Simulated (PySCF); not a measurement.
# C$_{2}$H$_{10}$N$_{2}$Si (SiH2(NHMe)2): what the fields show

```yaml
atoms:
  - { symbol: Si, position_ang: [1.0619, -0.2588, -0.1062] }
  - { symbol: H, position_ang: [1.5445, 0.0234, 1.2886] }
  - { symbol: H, position_ang: [2.2713, -0.4862, -0.9663] }
  - { symbol: N, position_ang: [0.0637, 1.1046, -0.4604] }
  - { symbol: C, position_ang: [0.1095, 2.3968, 0.1745] }
  - { symbol: H, position_ang: [-0.4601, 1.0845, -1.3289] }
  - { symbol: H, position_ang: [-0.9019, 2.7970, 0.3655] }
  - { symbol: H, position_ang: [0.6092, 2.3111, 1.1521] }
  - { symbol: H, position_ang: [0.6636, 3.1606, -0.4042] }
  - { symbol: N, position_ang: [0.1308, -1.6880, -0.3554] }
  - { symbol: C, position_ang: [-1.1535, -1.9624, 0.2388] }
  - { symbol: H, position_ang: [0.5961, -2.4933, -0.7568] }
  - { symbol: H, position_ang: [-1.1017, -2.5967, 1.1451] }
  - { symbol: H, position_ang: [-1.6277, -1.0125, 0.5299] }
  - { symbol: H, position_ang: [-1.8384, -2.4566, -0.4724] }
```

Geometry: PBE0-D3(BJ)/def2-SVP.

Level of theory: PySCF 2.14.0, PBE0/pcSseg-1, SCF density, gas phase, non-relativistic.

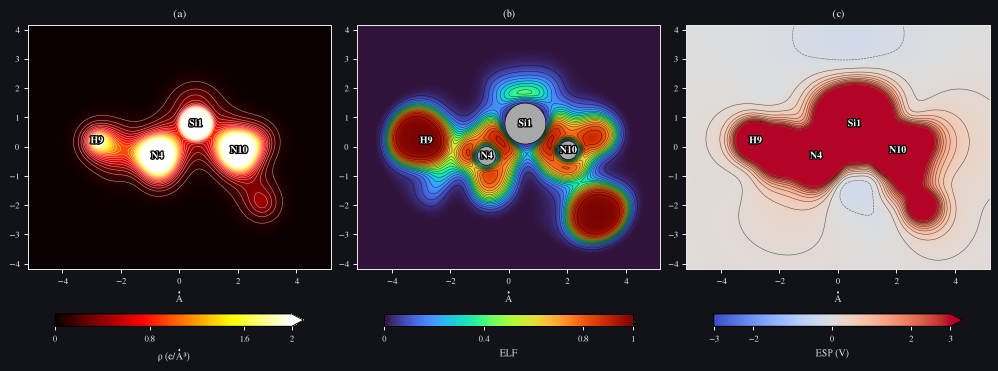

Figure 1. (a) electron density; (b) ELF; (c) electrostatic potential on the plane of atoms N4, Si1 and N10. Grey discs cover the atomic cores in the ELF map.

Question: What does the map show?

Answer:
- Atoms in the plane: Si, N and H.
- Si–N (1.72 Å): ρ is about 1.1 e/Å³ halfway; the ELF peaks at about 0.90 between the atoms (a polar covalent bond).
- In this plane, outside the dense part of the molecule, the potential is most negative (−0.3 V) near H6, which lies off the plane.

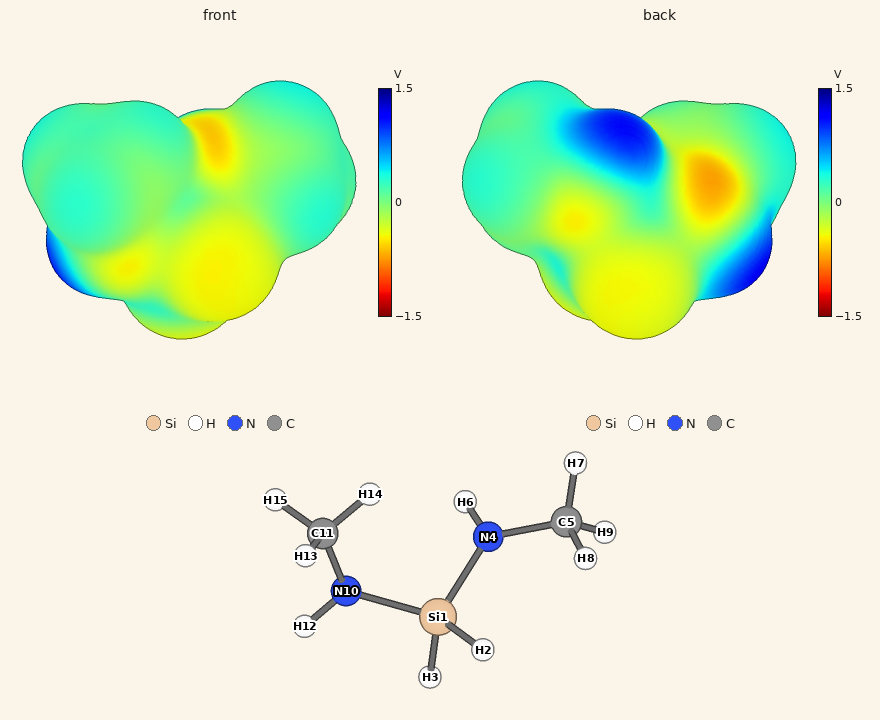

Figure 2. The electrostatic potential painted on the density surface at 0.001 e/bohr³, seen from the front and from behind; red is negative and blue positive. The bare structure is drawn below in the same view.

Question: Where is the surface potential most negative and most positive?

Answer: The most negative region (about −0.7 V, or −16 kcal/mol for a unit charge) lies over N10, the most positive (about +1.1 V, or +25 kcal/mol for a unit charge) over H6 and H12.

The PBE0/pcSseg-1 NMR shielding run behind this (15 atoms in its input) took 30 s (wall time) on one thread of Arm Neoverse N1, with a peak memory of 0.7 GiB. The host was shared with other jobs.
